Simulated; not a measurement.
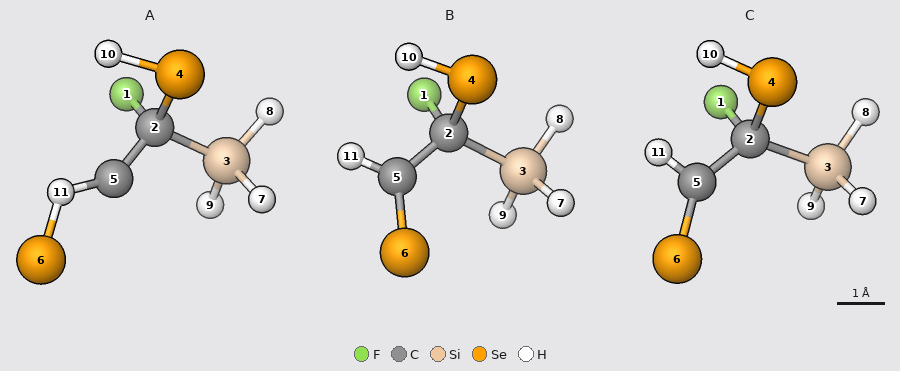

3 geometries from one relaxation of C₂H₅FSe₂Si, in shuffled order. Style: ball-and-stick. Shown at a tilt.

The run was meant to prepare an end point of a later path (hydrogen shift) calculation, from a guessed geometry; whether the relaxed structure still is that end point isn't judged here.

These are results of an electronic-structure code, RHF/def2-SVP, not measurements. (no spin polarisation; force threshold 0.02 eV/Å; at most 50 steps)

Question: Put them in the order of the run, from the start to the converged end.

Answer: A, C, B. They are steps 0, 5, 19, at +7.293 eV, +0.583 eV relative to the last. The atom that moves furthest after the best rigid fit is Se6 (1.37 Å). Largest moves by element: Se 1.37 Å, H 1.03 Å, C 0.36 Å, Si 0.25 Å, F 0.12 Å. Among the contacts that change: Si3–Se6 4.929 → 3.556 Å, C2–Se6 3.940 → 2.906 Å, Se6–H11 1.530 → 2.472 Å, C5–Se6 2.466 → 1.740 Å. New bonds form: C5–Se6 (2.47 → 1.74 Å). Bonds break: Se6–H11 (1.53 → 2.47 Å). Bond angles that change, for instance: C2–C5–H11 145.4° → 112.3°, C2–Se4–H10 88.0° → 94.9°, Si3–C2–C5 109.8° → 116.5°. Among other motions, groups turn about C2–C5 by about 30°. Over 18 accepted moves (19 points after the start) the energy falls by 7.293 eV. Largest force component: 4.4 eV/Å at the start, 0.0062 eV/Å at the end. The line search rejected the trial step at point 9 of the run, counted from 0. Cost: 96 s on 2 threads of INTEL(R) XEON(R) PLATINUM 8581C CPU @ 2.10GHz (Emerald Rapids), with other jobs on the host, peak memory 0.56 GiB.
